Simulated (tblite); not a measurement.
## Molecular dynamics of C4H3F3O2 (part 1 of 2)

- system: C4H3F3O2, SMILES C=C(C(=O)O)C(F)(F)F
- method: GFN2-xTB Langevin dynamics, gas phase (tblite 0.8.0)

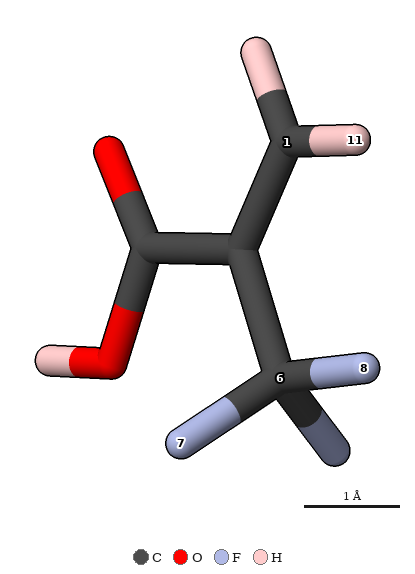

Figure 1. The input geometry (stick view, seen at a tilt; atoms are numbered from 1 in the order of the input).

## Input
```
{"job": {"dt": 1.5, "steps": 8000, "equilibration": 400, "friction": 0.005, "h_mass": 4.0, "temperature": 300, "xc": "GFN2-xTB", "basis": "xTB", "kind": "md"}, "charge": 0, "multiplicity": 1}
C     -0.723283     1.494142     0.396001
C     -0.179468     0.326248     0.074441
C      1.265185     0.055437     0.350882
O      2.000554     0.851678     0.866900
O      1.636554    -1.159275    -0.037795
C     -0.970598    -0.780142    -0.579194
F     -0.482147    -1.116871    -1.780378
F     -2.250537    -0.429535    -0.778167
F     -0.997663    -1.895999     0.161578
H     -0.109624     2.248551     0.860416
H     -1.759590     1.719781     0.210448
H      2.575410    -1.316760     0.150759
```

The first line tells a small driver script what to run in tblite; the rest is the geometry in Å.

Run as:
```bash
OMP_NUM_THREADS=1 python <driver script> task.json out
```

## The program's output
```
t/fs     T/K   E - E0/eV
     0.0    319.3    -0.0000
   525.0    205.2     0.4693
  1050.0    256.2     0.6041
  1575.0    259.5     0.4152
  2100.0    349.1     0.4662
  2625.0    245.8     0.4228
  3150.0    382.3     0.5958
  3675.0    234.0     0.3819
  4200.0    264.5     0.3631
  4725.0    278.8     0.4281
  5250.0    231.7     0.2892
  5775.0    306.0     0.4855
  6300.0    217.3     0.4771
  6825.0    312.5     0.2701
  7350.0    473.3     0.4172
  7875.0    373.2     0.4855
  8400.0    198.6     0.3901
  8925.0    314.9     0.3878
  9450.0    291.7     0.5569
  9975.0    237.5     0.4903
 10500.0    291.5     0.3403
 11025.0    163.2     0.3543
 11550.0    433.2     0.5258
 12075.0    263.1     0.3394
 12600.0    331.1     0.4870
```

## Trajectory as extended XYZ (Å, eV, eV/Å), 25 frames, from step=0 to step=8400
```
12
Properties=species:S:1:pos:R:3:forces:R:3 step=0 time_fs=0.0 energy=-881.85722 temperature=319.3
C    -0.7233    1.4941    0.3960    0.0010   0.0000   0.0000
C    -0.1795    0.3262    0.0744   -0.0010   0.0010  -0.0030
C     1.2652    0.0554    0.3509   -0.0030   0.0010   0.0010
O     2.0006    0.8517    0.8669    0.0000  -0.0010  -0.0010
O     1.6366   -1.1593   -0.0378    0.0000   0.0010   0.0020
C    -0.9706   -0.7801   -0.5792    0.0010   0.0000   0.0010
F    -0.4821   -1.1169   -1.7804   -0.0010   0.0010   0.0020
F    -2.2505   -0.4295   -0.7782    0.0010   0.0000  -0.0010
F    -0.9977   -1.8960    0.1616    0.0000   0.0000   0.0000
H    -0.1096    2.2486    0.8604    0.0000  -0.0020   0.0010
H    -1.7596    1.7198    0.2104    0.0020  -0.0010  -0.0010
H     2.5754   -1.3168    0.1508    0.0000   0.0010  -0.0010
12
Properties=species:S:1:pos:R:3:forces:R:3 step=350 time_fs=525.0 energy=-881.38789 temperature=205.2
C    -0.7505    1.8358    1.3429   -0.4490  -3.2390  -2.3760
C    -0.2467    0.7997    0.5971   -0.2520  -0.1110   1.2310
C     1.2308    0.5434    0.4503    1.5350   0.3460  -0.4470
O     2.1285    1.1961    0.9493   -1.3520  -0.4050  -0.2030
O     1.5263   -0.4815   -0.3860   -2.3680   0.4610   0.5100
C    -1.1437   -0.4553    0.2831    0.9830   1.2850   1.4950
F    -0.9133   -1.0920   -0.8409   -0.4240   0.1690  -0.2820
F    -2.4287   -0.1136    0.4273   -0.1280  -0.2960  -0.6090
F    -0.9102   -1.3466    1.2904   -0.0160   0.0790  -0.3240
H    -0.1158    2.5559    1.7248    0.7850   1.1810   0.5310
H    -1.8331    1.8418    1.4074    0.2890   0.4450   0.3680
H     2.4337   -0.6572   -0.5496    1.3970   0.0850   0.1070
12
Properties=species:S:1:pos:R:3:forces:R:3 step=700 time_fs=1050.0 energy=-881.25314 temperature=256.2
C     0.8520    0.8383   -0.8097    1.5300  -0.3170   0.4060
C     0.5998   -0.0525    0.1567    2.1700  -0.1070  -1.1360
C     1.8240   -0.8854    0.6297   -3.6920   1.1770  -0.4060
O     2.9103   -0.7441    0.2363    2.8450   0.3660  -1.0160
O     1.4153   -1.6907    1.5519   -0.2580  -0.7310   1.0710
C    -0.6020   -0.2463    0.9739   -0.9030  -1.8880  -1.1090
F    -1.1155   -1.5708    0.9847    0.4970   1.4270  -0.4470
F    -1.5743    0.5445    0.6189   -1.5040   0.6270  -0.9880
F    -0.4095    0.0296    2.2049    0.7950   0.3750   2.8590
H     1.9432    0.8475   -1.1588   -1.7140   0.0000   0.3210
H     0.2062    1.6077   -1.1790   -0.2760  -0.1240  -0.0900
H     2.1856   -2.0414    1.9906    0.5120  -0.8060   0.5370
12
Properties=species:S:1:pos:R:3:forces:R:3 step=1050 time_fs=1575.0 energy=-881.44197 temperature=259.5
C     1.0306   -0.7612   -1.3415   -0.1830   0.3720  -0.9350
C     0.8472   -1.1838   -0.1250   -0.5250  -0.4100   0.6160
C     1.5291   -2.3638    0.4208    1.2110  -1.9870   1.0070
O     2.3676   -3.1031   -0.0697   -1.3020   1.4560  -0.0580
O     1.0712   -2.5901    1.6636   -0.6660   0.3410   0.0420
C    -0.2355   -0.5021    0.6800    1.3330  -0.7950   0.4570
F    -1.1546   -1.3663    1.1163   -0.3420   0.3610  -0.0320
F    -0.8054    0.4425   -0.0511   -0.6280   0.3160   0.4160
F     0.3554    0.0565    1.7473   -0.5460   0.4420   0.3000
H     1.7103   -1.3097   -1.9116    0.9460  -0.2420  -1.0990
H     0.4290    0.0394   -1.7091    0.1640   0.2520  -0.5650
H     1.1812   -3.4755    2.0308    0.5380  -0.1060  -0.1470
12
Properties=species:S:1:pos:R:3:forces:R:3 step=1400 time_fs=2100.0 energy=-881.39100 temperature=349.1
C     1.5687    0.3062   -1.4270   -0.3330   0.7190   0.0650
C     1.1070   -0.5812   -0.5706    0.0250  -2.5230   1.2820
C     1.6175   -2.0500   -0.6700   -0.0140   1.4550  -0.3690
O     2.1664   -2.5151   -1.6212    0.2890   0.3430  -1.4180
O     1.5144   -2.7489    0.4096   -0.1040  -1.1910   1.6430
C     0.2030   -0.3525    0.6996    1.0980  -1.2460   0.1600
F    -0.8541   -1.1920    0.7880    0.3510   0.4190  -0.6140
F    -0.2290    0.8735    0.8171   -0.3630   0.7800  -0.2260
F     0.8744   -0.6094    1.8862   -0.0150   0.2800  -1.1360
H     2.2607    0.1618   -2.2595   -0.4570  -0.4100   0.5700
H     1.1922    1.2959   -1.2844    0.0680   0.6720  -0.1860
H     1.9775   -3.6213    0.2704   -0.5460   0.7030   0.2290
12
Properties=species:S:1:pos:R:3:forces:R:3 step=1750 time_fs=2625.0 energy=-881.43438 temperature=245.8
C     2.5646    0.5620   -0.2375    0.4740   0.6250  -0.7550
C     1.6124   -0.2793   -0.6425    0.5810  -0.0910   0.8420
C     2.0029   -1.6168   -1.1835    0.3610   0.4940  -0.4780
O     2.8746   -1.7264   -2.0005    0.2960  -0.1050  -0.2240
O     1.3476   -2.6470   -0.6919   -0.1800  -0.2740  -0.1030
C     0.1806   -0.1221   -0.2778   -0.5460   1.5490   1.5360
F    -0.6231   -0.8825   -1.0140   -0.1200   0.9320   0.2420
F    -0.1896    1.2548   -0.2221    0.1490  -1.8040  -1.0640
F    -0.0400   -0.4232    1.0358    0.0750  -0.5480  -0.5560
H     3.6185    0.3929   -0.5155   -0.7580  -0.1450   0.2940
H     2.3694    1.5502    0.1846   -0.1550  -0.5330  -0.0390
H     1.6596   -3.4298   -1.1848   -0.1780  -0.0990   0.3060
12
Properties=species:S:1:pos:R:3:forces:R:3 step=2100 time_fs=3150.0 energy=-881.26146 temperature=382.3
C     2.3134    0.8027   -1.8961    0.1660   1.7300  -0.1600
C     1.5431   -0.1335   -1.3961   -1.9320  -0.0390   1.2000
C     2.0277   -1.4815   -1.2771    2.0390  -1.9520   0.7980
O     3.2072   -1.7346   -1.4411   -0.9370  -0.4430  -0.3710
O     1.1551   -2.3138   -0.6999   -0.5560   0.2420  -0.6100
C     0.1925    0.0429   -0.6488   -0.1560  -1.1340  -1.4580
F    -0.8275   -0.7144   -1.1649    0.4410   0.0730  -0.7770
F    -0.2342    1.2699   -0.8110   -0.2180   1.1420   0.6900
F     0.1654   -0.3852    0.6015    0.6790   0.9070   0.7760
H     3.2273    0.5298   -2.4214   -0.2870   0.1210   0.3210
H     2.0663    1.8668   -1.7521    0.1390  -0.6490  -0.4520
H     1.3080   -3.2653   -0.7204    0.6220   0.0020   0.0400
12
Properties=species:S:1:pos:R:3:forces:R:3 step=2450 time_fs=3675.0 energy=-881.47533 temperature=234.0
C     2.4192    1.3827   -1.6351   -2.5710  -1.8710   0.7730
C     1.4738    0.4019   -1.4534    1.5840   1.2330  -1.0910
C     1.4810   -0.9167   -2.2221   -1.3050   0.0210   1.3180
O     2.0892   -1.1240   -3.2282   -0.3520  -0.3310   0.5560
O     0.5966   -1.7517   -1.5447    1.2200   0.2650  -1.3690
C     0.2658    0.6885   -0.6080    0.7290   0.7180   1.3080
F    -0.8600    0.2919   -1.1443   -0.5760  -0.2420  -0.0870
F     0.1267    2.0130   -0.3417   -0.0210   0.1610  -0.6460
F     0.3755    0.2174    0.6588   -0.1360  -0.7420  -0.3290
H     3.1888    1.2585   -2.3304    0.9310  -0.2440  -0.5870
H     2.3183    2.2969   -1.0931    0.1020   0.3070   0.0890
H     0.4180   -2.6325   -1.9505    0.3950   0.7250   0.0650
12
Properties=species:S:1:pos:R:3:forces:R:3 step=2800 time_fs=4200.0 energy=-881.49416 temperature=264.5
C     1.6227    2.1943   -0.5749   -1.7980  -1.6790   0.6150
C     1.0169    0.9581   -0.5722    0.7680   2.1370  -0.1410
C     1.4802   -0.0737   -1.5213   -0.1270  -0.7560   1.3870
O     2.1998    0.1292   -2.4328    1.3920   1.1870  -2.0310
O     1.1488   -1.3218   -1.2399   -0.4660  -0.7800  -0.1120
C    -0.1981    0.6411    0.2731    1.7320  -0.3580   0.7520
F    -1.2729    0.4823   -0.4493   -0.8040  -0.2820  -0.1920
F    -0.3935    1.6740    1.1129   -0.3980  -0.6100   0.2700
F     0.0148   -0.5294    1.0175   -0.5440   1.6150  -0.6420
H     2.4839    2.3606   -1.1793    0.2010   0.0070  -0.2780
H     1.2192    3.0295    0.0157    0.3850  -0.6410  -0.2420
H     1.5429   -1.8822   -1.9538   -0.3410   0.1600   0.6140
12
Properties=species:S:1:pos:R:3:forces:R:3 step=3150 time_fs=4725.0 energy=-881.42911 temperature=278.8
C     1.5381    1.9821   -1.1999   -0.5320   0.2850  -0.9650
C     0.7536    0.9555   -1.4609   -0.4430  -2.0440   0.3420
C     1.0655    0.0448   -2.6134   -2.9100  -1.1180   1.9820
O     1.7089    0.4020   -3.5106    2.3370   0.8690  -2.9110
O     0.4076   -1.1501   -2.5964    0.4930   0.8680  -0.3700
C    -0.2546    0.3951   -0.4948   -1.2320   0.6620   0.4010
F    -1.5641    0.2680   -0.9923    1.8820  -0.0340   0.4420
F    -0.3779    1.2273    0.5598   -0.2420   0.0810  -0.0460
F     0.1266   -0.7551    0.0405   -0.2330  -0.3570  -0.2780
H     2.1540    2.2200   -2.0570    0.5060   0.3570   0.5600
H     1.3269    2.6105   -0.3666    0.3510   0.3920   0.2080
H     0.5064   -1.5600   -3.4855    0.0230   0.0390   0.6340
12
Properties=species:S:1:pos:R:3:forces:R:3 step=3500 time_fs=5250.0 energy=-881.56800 temperature=231.7
C     1.2086    1.8458   -1.0698    0.6740  -0.9800  -0.9640
C     0.5987    0.7528   -1.5884   -0.0410   2.1220   1.2750
C     1.2304   -0.1681   -2.5682   -1.2110   0.4340   0.4610
O     2.3693   -0.0486   -2.8728    1.2250  -0.3280  -0.6190
O     0.3601   -1.0586   -3.0369    1.2560  -0.8720  -1.2530
C    -0.8549    0.4851   -1.2139    1.1350  -0.1080   0.9590
F    -1.6695    0.8825   -2.1562   -0.7430   0.0340  -0.7050
F    -1.2877    1.1017   -0.0687    0.4970  -0.3490  -0.6210
F    -0.9709   -0.8261   -1.0105   -0.7960  -0.2430   0.3070
H     2.2217    2.1752   -1.3419   -0.4850  -0.6800  -0.1270
H     0.8043    2.4866   -0.3274   -0.7350   0.1410   0.3190
H     0.8278   -1.6629   -3.7034   -0.7770   0.8290   0.9670
12
Properties=species:S:1:pos:R:3:forces:R:3 step=3850 time_fs=5775.0 energy=-881.37172 temperature=306.0
C     0.6024    2.0603   -1.5096   -0.3160  -1.0210   0.8550
C     0.3004    0.7642   -1.6704    0.3630  -0.2640  -1.1330
C     1.1393   -0.0769   -2.6902   -2.1070  -1.2130   3.5140
O     1.8262    0.2496   -3.5706    1.2360   1.6610  -2.0250
O     1.0442   -1.3557   -2.3038    0.2450  -0.5460  -0.8720
C    -0.8636    0.0445   -0.9446    2.5620  -1.1900   0.6330
F    -1.5477   -0.8257   -1.6640   -0.2720   0.3500  -0.3970
F    -1.6421    0.9329   -0.4053   -0.8740   0.3110   0.5140
F    -0.3664   -0.7971    0.1200   -0.4890   1.4820  -1.1840
H     1.4638    2.4332   -2.0317   -0.0990   0.2480  -0.1070
H     0.1227    2.6642   -0.7331    0.1670  -0.1530  -0.5790
H     1.5358   -1.9150   -2.9656   -0.4150   0.3340   0.7810
12
Properties=species:S:1:pos:R:3:forces:R:3 step=4200 time_fs=6300.0 energy=-881.38015 temperature=217.3
C     1.0293    1.6124   -1.5750    1.0440  -1.3760   0.8060
C     0.9022    0.3778   -1.0515   -0.3840   1.4720  -1.2310
C     1.5028   -0.7829   -1.7816   -1.1870  -0.6860   2.7210
O     2.0479   -0.7661   -2.8130    1.1050   0.0840  -2.1880
O     1.3377   -1.8506   -0.9817   -0.1260  -0.1090  -0.0940
C    -0.0192    0.0774    0.0596   -1.5070   1.3190  -0.4220
F    -1.1599   -0.5544   -0.3860    0.6320   0.5750   0.3450
F    -0.4195    1.2634    0.6551   -0.0380  -0.9640  -0.3620
F     0.4844   -0.6496    0.9838    0.5200  -1.0060   1.6940
H     1.7053    1.5601   -2.3855    0.4250   0.5390  -1.0390
H     0.8736    2.5649   -1.1223   -0.7030   0.0390   0.1320
H     1.6320   -2.7162   -1.2964    0.2180   0.1130  -0.3620
12
Properties=species:S:1:pos:R:3:forces:R:3 step=4550 time_fs=6825.0 energy=-881.58711 temperature=312.5
C     0.3347    1.4190   -1.9332   -0.2410   0.6670   0.4950
C     0.3357    0.2716   -1.2442   -0.1420   1.6810  -0.2760
C     1.1018   -0.8538   -1.7212    0.4440  -1.3220  -0.9260
O     1.6677   -0.8220   -2.8005   -0.2440  -0.4550   1.2970
O     1.0592   -1.9402   -0.9040    1.3410   0.5270  -1.5060
C    -0.3863    0.1678    0.0611   -0.5190   0.0220   0.5560
F    -1.1226   -0.9403    0.1089    0.0530  -0.3560   0.3020
F    -1.2764    1.1543    0.3152    0.4020   0.0850  -0.3200
F     0.4627    0.1903    1.1133   -0.2150  -0.2380  -0.3380
H     0.9019    1.6630   -2.8357   -0.3290  -0.6070   0.4540
H    -0.2508    2.2272   -1.4979    0.1570   0.0090  -0.3350
H     1.7215   -2.5491   -1.3190   -0.7060  -0.0130   0.5960
```

Cost: the tblite run behind this (12 atoms in its input) took 50 s of wall time on one thread of Intel Xeon at 2.8 GHz, with a peak memory of 0.49 GiB. The host was shared with other jobs, which can slow a run.
